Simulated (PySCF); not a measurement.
# MnH₆O₆: ligand-field states

Aim: compute the ligand-field states of MnH₆O₆.

Programs: PySCF 2.14.0, with routines of our own; each step states its level. All values are computed. Atoms count from 0.

### Step 1. The starting structure

13 atoms, charge 0, states of the metal's open shell are computed; geometry from: model geometry, bond lengths from ionic radii.

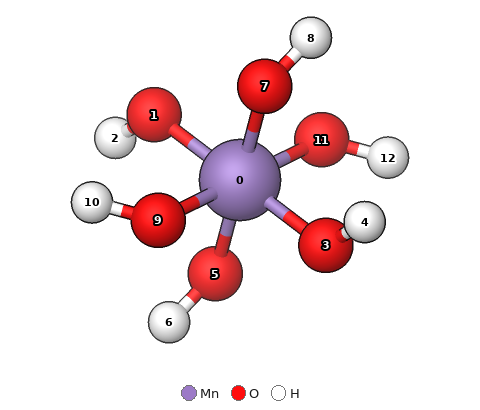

The starting geometry (manganese light purple, oxygen red, hydrogen white); sticks join atoms by distance alone.

### Step 2. Ligand-field states: state-averaged CASSCF

The job: settings as JSON, then the geometry in Å.

```
{"job": {"kind": "lf", "basis": {"metal": "x2c-TZVPall", "ligand": "x2c-SVPall"}, "nevpt": true}, "charge": 0, "metal": "Mn", "open_shell": "d1"}
Mn     0.000000     0.000000     0.000000
O      0.000000     0.000000     1.705000
H      0.800000     0.000000     2.245000
O      0.000000     0.000000    -1.705000
H     -0.800000     0.000000    -2.245000
O      1.705000     0.000000     0.000000
H      2.245000     0.800000     0.000000
O     -1.705000     0.000000     0.000000
H     -2.245000    -0.800000     0.000000
O      0.000000     1.705000     0.000000
H      0.000000     2.245000     0.800000
O     -0.000000    -1.705000     0.000000
H     -0.000000    -2.245000    -0.800000
```

With the program's defaults for keys left out, this is: state-averaged CASSCF of the metal d shell, SC-NEVPT2 on the averaged canonical orbitals, state-interaction spin-orbit coupling.

Command:

```sh
> OMP_NUM_THREADS=1 python lf_run.py task.json out
```

This one command runs all jobs of the session in turn.

Log:

```text
basis functions 162, electrons 79, active (1e, 5o)
stage 1: DIIS on the effective Fock matrix, level shift 0.30
cycle   1  E = -1604.8612903010  dE = -1.605e+03  max|g| = 1.895e+00
cycle   2  E = -1606.7524667689  dE = -1.891e+00  max|g| = 6.349e-01
cycle   3  E = -1605.1229125284  dE =  1.630e+00  max|g| = 1.779e+00
cycle   4  E = -1606.7575133236  dE = -1.635e+00  max|g| = 6.279e-01
cycle   5  E = -1605.7186737556  dE =  1.039e+00  max|g| = 1.725e+00
cycle   6  E = -1606.8067614861  dE = -1.088e+00  max|g| = 5.530e-01
cycle   7  E = -1606.4689549828  dE =  3.378e-01  max|g| = 7.791e-01
cycle   8  E = -1606.6892045495  dE = -2.202e-01  max|g| = 5.886e-01
cycle   9  E = -1606.6331083411  dE =  5.610e-02  max|g| = 6.928e-01
cycle  10  E = -1606.6810339766  dE = -4.793e-02  max|g| = 5.812e-01
cycle  11  E = -1606.6763652725  dE =  4.669e-03  max|g| = 5.256e-01
...
cycle  33  E = -1609.2768586759  dE = -2.186e-06  max|g| = 4.166e-04
cycle  34  E = -1609.2768595734  dE = -8.975e-07  max|g| = 3.800e-04
cycle  35  E = -1609.2768600085  dE = -4.351e-07  max|g| = 3.797e-04
cycle  36  E = -1609.2768601452  dE = -1.367e-07  max|g| = 5.395e-04
cycle  37  E = -1609.2768603284  dE = -1.832e-07  max|g| = 1.984e-04
cycle  38  E = -1609.2768604206  dE = -9.216e-08  max|g| = 1.202e-04
cycle  39  E = -1609.2768604851  dE = -6.452e-08  max|g| = 7.374e-05
cycle  40  E = -1609.2768604974  dE = -1.231e-08  max|g| = 2.667e-05
cycle  41  E = -1609.2768605004  dE = -2.969e-09  max|g| = 1.541e-05
cycle  42  E = -1609.2768605013  dE = -8.995e-10  max|g| = 1.401e-05
cycle  43  E = -1609.2768605018  dE = -5.020e-10  max|g| = 9.889e-06
converged average energy = -1609.2768605018

 mult deg   label        CASSCF/cm-1   NEVPT2/cm-1
   2   1   2Ag                 0.0           0.0
   2   2   2Eg              -601.4         212.9
   2   2   2Eg             35252.1       36564.9

spin-orbit levels / cm-1
      0.00  x2  2Ag 0.84 2Eg 0.16
    123.21  x2  2Eg 1.00
    581.67  x2  2Eg 0.84 2Ag 0.16
  36644.18  x2  2Eg 1.00
  36683.57  x2  2Eg 1.00
```

It took 15 s on 1 thread of Intel Xeon Platinum 8488C, shared host; peak memory 0.36 GiB.

Warnings kept with the result: strongly covalent, metal-shell active space is small for this complex.

From this job:

| quantity | value |
| --- | --- |
| spin-orbit constant ζ | 300 cm⁻¹ |

Powder susceptibility:

```
T (K)  χT (cm³ K/mol)  μ(eff)
    2           0.084    0.82
    5           0.086    0.83
   10           0.090    0.85
   20           0.097    0.88
   30           0.104    0.91
   50           0.116    0.96
   75           0.130    1.02
  100           0.144    1.07
  150           0.177    1.19
  200           0.211    1.30
  250           0.244    1.40
  300           0.273    1.48
```

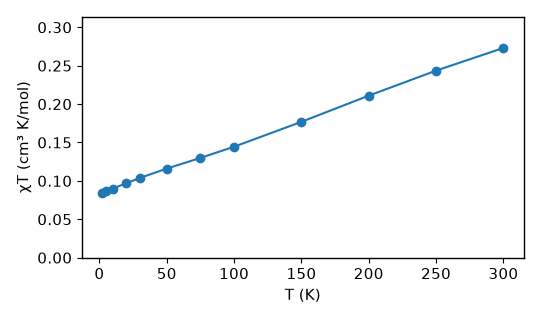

χT against temperature.

The fields below are evaluated on a grid from the run's orbitals.

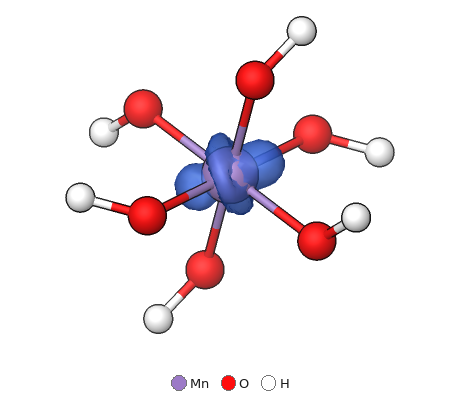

Spin density at ±0.3 e/Å³ (alpha excess blue, beta excess red).

In these pictures sticks join atoms by distance alone, so bonds to metals can be missing or extra.

### Step 3. Ligand-field states: state-averaged CASSCF (axial bond length × 0.9)

The job: settings as JSON, then the geometry in Å.

```
{"job": {"kind": "lf", "basis": {"metal": "x2c-TZVPall", "ligand": "x2c-SVPall"}, "nevpt": true, "reuse": true}, "charge": 0, "metal": "Mn", "open_shell": "d1"}
Mn     0.000000     0.000000     0.000000
O      0.000000     0.000000     1.534500
H      0.800000     0.000000     2.074500
O      0.000000     0.000000    -1.534500
H     -0.800000     0.000000    -2.074500
O      1.705000     0.000000     0.000000
H      2.245000     0.800000     0.000000
O     -1.705000     0.000000     0.000000
H     -2.245000    -0.800000     0.000000
O      0.000000     1.705000     0.000000
H      0.000000     2.245000     0.800000
O     -0.000000    -1.705000     0.000000
H     -0.000000    -2.245000    -0.800000
```

Level: state-averaged CASSCF of the metal d shell, SC-NEVPT2 on the averaged canonical orbitals, state-interaction spin-orbit coupling.

Log:

```text
basis functions 162, electrons 79, active (1e, 5o)
start from the orbitals of the previous structure
stage 1: DIIS on the effective Fock matrix, level shift 0.30
cycle   1  E = -1602.1238658499  dE = -1.602e+03  max|g| = 5.652e+00
cycle   2  E = -1604.5141695271  dE = -2.390e+00  max|g| = 2.066e+00
cycle   3  E = -1604.8066130075  dE = -2.924e-01  max|g| = 2.144e+00
cycle   4  E = -1609.0907701583  dE = -4.284e+00  max|g| = 1.294e-01
cycle   5  E = -1609.0626069777  dE =  2.816e-02  max|g| = 4.487e-01
cycle   6  E = -1609.0486785542  dE =  1.393e-02  max|g| = 4.662e-01
cycle   7  E = -1609.1841027359  dE = -1.354e-01  max|g| = 1.331e-01
cycle   8  E = -1609.1882458983  dE = -4.143e-03  max|g| = 7.370e-02
cycle   9  E = -1609.1468194409  dE =  4.143e-02  max|g| = 1.764e-01
cycle  10  E = -1608.9286556150  dE =  2.182e-01  max|g| = 5.576e-01
cycle  11  E = -1608.2541965823  dE =  6.745e-01  max|g| = 1.298e+00
cycle  12  E = -1607.2877486143  dE =  9.664e-01  max|g| = 1.668e+00
cycle  13  E = -1606.4053095917  dE =  8.824e-01  max|g| = 2.173e+00
cycle  14  E = -1605.5908771867  dE =  8.144e-01  max|g| = 2.459e+00
cycle  15  E = -1604.9088968745  dE =  6.820e-01  max|g| = 2.500e+00
stage 2: quasi-Newton rotations from the point of smallest gradient
cycle  17  E = -1609.1921931354  dE = -3.947e-03  max|g| = 7.580e-02
cycle  18  E = -1609.1954685703  dE = -3.275e-03  max|g| = 5.747e-02
cycle  19  E = -1609.1965199996  dE = -1.051e-03  max|g| = 2.379e-02
cycle  20  E = -1609.1975851666  dE = -1.065e-03  max|g| = 4.085e-03
cycle  21  E = -1609.1976461836  dE = -6.102e-05  max|g| = 2.975e-03
cycle  22  E = -1609.1976836726  dE = -3.749e-05  max|g| = 1.367e-03
cycle  23  E = -1609.1976900931  dE = -6.421e-06  max|g| = 7.850e-04
cycle  24  E = -1609.1976948759  dE = -4.783e-06  max|g| = 5.384e-04
cycle  25  E = -1609.1976956313  dE = -7.554e-07  max|g| = 2.573e-04
cycle  26  E = -1609.1976958429  dE = -2.115e-07  max|g| = 1.360e-04
cycle  27  E = -1609.1976959152  dE = -7.235e-08  max|g| = 6.337e-05
cycle  28  E = -1609.1976959331  dE = -1.792e-08  max|g| = 3.701e-05
cycle  29  E = -1609.1976959393  dE = -6.183e-09  max|g| = 2.743e-05
cycle  30  E = -1609.1976959412  dE = -1.936e-09  max|g| = 1.083e-05
cycle  31  E = -1609.1976959419  dE = -6.060e-10  max|g| = 5.245e-06
converged average energy = -1609.1976959419

 mult deg   label        CASSCF/cm-1   NEVPT2/cm-1
   2   1   2Ag                 0.0           0.0
   2   1   2Ag               356.7        2618.1
   2   1   2Ag              6377.8       10151.2
   2   1   2Ag             36710.5       40318.3
   2   1   2Ag             48999.6       52104.1

spin-orbit levels / cm-1
      0.00  x2  2Ag 1.00
   2637.74  x2  2Ag 1.00
  10169.78  x2  2Ag 1.00
  40336.75  x2  2Ag 1.00
  52121.90  x2  2Ag 1.00
```

Wall time 11 s (1 thread of Intel Xeon Platinum 8488C, shared host); peak memory 0.39 GiB.

Warnings kept with the result: strongly covalent, metal-shell active space is small for this complex.

In short:

```
             quantity     value
spin-orbit constant ζ  303 cm⁻¹
```

Powder susceptibility:

| T (K) | χT (cm³ K/mol) | μ(eff) |
| --- | --- | --- |
| 2 | 0.337 | 1.64 |
| 20 | 0.338 | 1.64 |
| 100 | 0.343 | 1.66 |
| 300 | 0.356 | 1.69 |

### Step 4. Ligand-field states: state-averaged CASSCF (axial bond length × 0.95)

The job, as its differences from that of step 3:

```diff
@@ -2,6 +2,6 @@
 Mn     0.000000     0.000000     0.000000
-O      0.000000     0.000000     1.534500
-H      0.800000     0.000000     2.074500
-O      0.000000     0.000000    -1.534500
-H     -0.800000     0.000000    -2.074500
+O      0.000000     0.000000     1.619800
+H      0.800000     0.000000     2.159800
+O      0.000000     0.000000    -1.619800
+H     -0.800000     0.000000    -2.159800
 O      1.705000     0.000000     0.000000
```

Level: state-averaged CASSCF of the metal d shell, SC-NEVPT2 on the averaged canonical orbitals, state-interaction spin-orbit coupling.

Log:

```text
basis functions 162, electrons 79, active (1e, 5o)
start from the orbitals of the previous structure
stage 1: DIIS on the effective Fock matrix, level shift 0.30
cycle   1  E = -1606.1517203818  dE = -1.606e+03  max|g| = 5.195e+00
cycle   2  E = -1608.7769054882  dE = -2.625e+00  max|g| = 9.619e-01
cycle   3  E = -1607.7164485872  dE =  1.060e+00  max|g| = 1.127e+00
cycle   4  E = -1609.1048698938  dE = -1.388e+00  max|g| = 3.889e-01
cycle   5  E = -1609.2204358690  dE = -1.156e-01  max|g| = 1.225e-01
cycle   6  E = -1609.0104369606  dE =  2.100e-01  max|g| = 7.031e-01
cycle   7  E = -1608.1154679206  dE =  8.950e-01  max|g| = 1.565e+00
cycle   8  E = -1606.6670048013  dE =  1.448e+00  max|g| = 2.486e+00
cycle   9  E = -1605.4912026479  dE =  1.176e+00  max|g| = 2.335e+00
cycle  10  E = -1604.7649932343  dE =  7.262e-01  max|g| = 2.659e+00
cycle  11  E = -1604.4852899429  dE =  2.797e-01  max|g| = 2.787e+00
cycle  12  E = -1604.4378226441  dE =  4.747e-02  max|g| = 2.775e+00
cycle  13  E = -1604.4318265635  dE =  5.996e-03  max|g| = 2.940e+00
cycle  14  E = -1604.4873654890  dE = -5.554e-02  max|g| = 2.751e+00
cycle  15  E = -1604.9349999574  dE = -4.476e-01  max|g| = 2.312e+00
stage 2: quasi-Newton rotations from the point of smallest gradient
cycle  17  E = -1609.2365656392  dE = -1.613e-02  max|g| = 8.711e-02
cycle  18  E = -1609.2498649159  dE = -1.330e-02  max|g| = 4.179e-02
cycle  20  E = -1609.2505555900  dE = -6.907e-04  max|g| = 2.588e-02
cycle  21  E = -1609.2515488352  dE = -9.932e-04  max|g| = 1.177e-02
cycle  22  E = -1609.2519839470  dE = -4.351e-04  max|g| = 6.254e-03
cycle  23  E = -1609.2520830293  dE = -9.908e-05  max|g| = 3.204e-03
cycle  24  E = -1609.2521212258  dE = -3.820e-05  max|g| = 1.657e-03
cycle  25  E = -1609.2521295450  dE = -8.319e-06  max|g| = 8.828e-04
cycle  26  E = -1609.2521313564  dE = -1.811e-06  max|g| = 3.405e-04
cycle  27  E = -1609.2521319069  dE = -5.505e-07  max|g| = 2.789e-04
cycle  28  E = -1609.2521321412  dE = -2.342e-07  max|g| = 1.399e-04
cycle  29  E = -1609.2521322310  dE = -8.981e-08  max|g| = 7.274e-05
cycle  30  E = -1609.2521322550  dE = -2.398e-08  max|g| = 4.389e-05
cycle  31  E = -1609.2521322613  dE = -6.296e-09  max|g| = 1.888e-05
cycle  32  E = -1609.2521322628  dE = -1.591e-09  max|g| = 8.493e-06
converged average energy = -1609.2521322628

 mult deg   label        CASSCF/cm-1   NEVPT2/cm-1
   2   1   2Ag                 0.0           0.0
   2   1   2Ag               615.5        1863.6
   2   1   2Ag              3194.8        5507.7
   2   1   2Ag             36576.6       38752.1
   2   1   2Ag             41746.9       44098.6

spin-orbit levels / cm-1
      0.00  x2  2Ag 0.99
   1889.48  x2  2Ag 0.99
   5538.20  x2  2Ag 1.00
  38776.72  x2  2Ag 1.00
  44122.98  x2  2Ag 1.00
```

It took 11 s on 1 thread of Intel Xeon Platinum 8488C, shared host; peak memory 0.38 GiB.

Warnings kept with the result: strongly covalent, metal-shell active space is small for this complex.

Key values:

```
             quantity     value
spin-orbit constant ζ  302 cm⁻¹
```

Powder susceptibility:

| T (K) | χT (cm³ K/mol) | μ(eff) |
| --- | --- | --- |
| 2 | 0.319 | 1.60 |
| 20 | 0.320 | 1.60 |
| 100 | 0.328 | 1.62 |
| 300 | 0.348 | 1.67 |

(Continued in part 2 of 2.)
